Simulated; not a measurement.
**CH3OSi (doublet): density, localisation and related maps**

```yaml
atoms:
  - { symbol: C, position_ang: [-0.5688, 0.0747, -0.7572] }
  - { symbol: Si, position_ang: [0.3784, -0.5380, 0.4547] }
  - { symbol: O, position_ang: [0.6102, -2.1283, 0.7448] }
  - { symbol: H, position_ang: [-1.1948, 0.4172, -1.5562] }
  - { symbol: H, position_ang: [1.1861, -2.3539, 1.4778] }
  - { symbol: H, position_ang: [1.1259, 0.2956, 1.4150] }
```

Geometry: PBE0-D4/def2-TZVP.

The calculation used UKS PBE0-D4/def2-TZVPP.

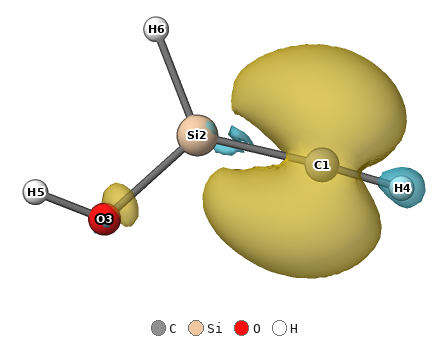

Figure 1. Isosurfaces of the spin density at +0.03 (yellow) and −0.03 e/Å³ (cyan), seen across its widest extent.

Where is the unpaired spin?

The unpaired spin (1 electron) lies mostly on C1 (about 0.8) and Si2 (about 0.1), in electrons by Hirshfeld's partition.

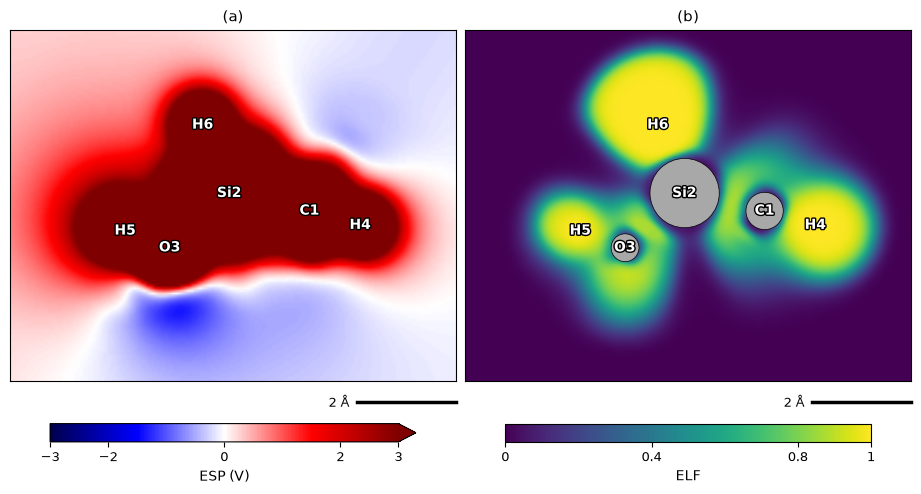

Figure 2. (a) electrostatic potential; (b) ELF on the molecular plane. Grey discs cover the atomic cores in the ELF map.

Describe what can be read from this map.

The section cuts through C, Si, O and H sites.
Si–O (1.63 Å): the ELF peaks at about 0.85 between the atoms; a shared but strongly polarised pair.
C–Si (1.66 Å): the ELF peaks at about 0.85 between the atoms: a covalent bond.
O–H (0.96 Å): the ELF climbs to about 1 towards the hydrogen, as it does in any bond to H (a covalent bond by its length).
C–H (1.07 Å): the ELF climbs to about 1 towards the hydrogen; a covalent bond by its length.
Si–H (1.48 Å): the ELF climbs to about 1 towards the hydrogen.
The ELF also peaks beside O3, away from the bonds: non-bonding electrons, paired or unpaired.
In this plane, outside the dense part of the molecule, the potential is most negative (−1.4 V) near O3.

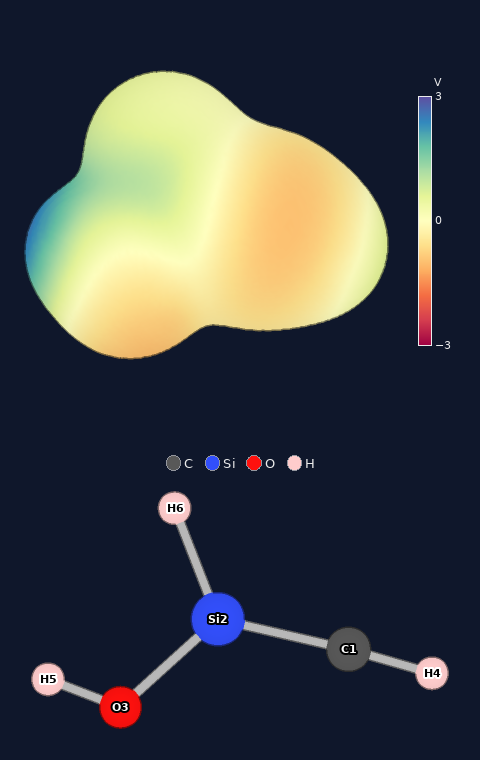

Figure 3. The molecular electrostatic potential painted on the density surface at 0.001 e/bohr³, seen across its widest extent; the colour scale runs from red (negative) to blue (positive). The bare structure is drawn below in the same view.

Describe the electrostatic potential map.

The most negative region (about −1.0 V) lies over C1 and O3, the most positive (about +2.5 V) over H5.

Run time: the PBE0-D4/def2-TZVPP run behind this (6 atoms in its input) took 4.4 s of wall time on 2 threads of Arm Neoverse V1. The command was `dft run in.yaml --threads 2 --pin off --events-out ev --progress --plain --max-ram 4352MiB`. The host was shared, and the program was a development build.
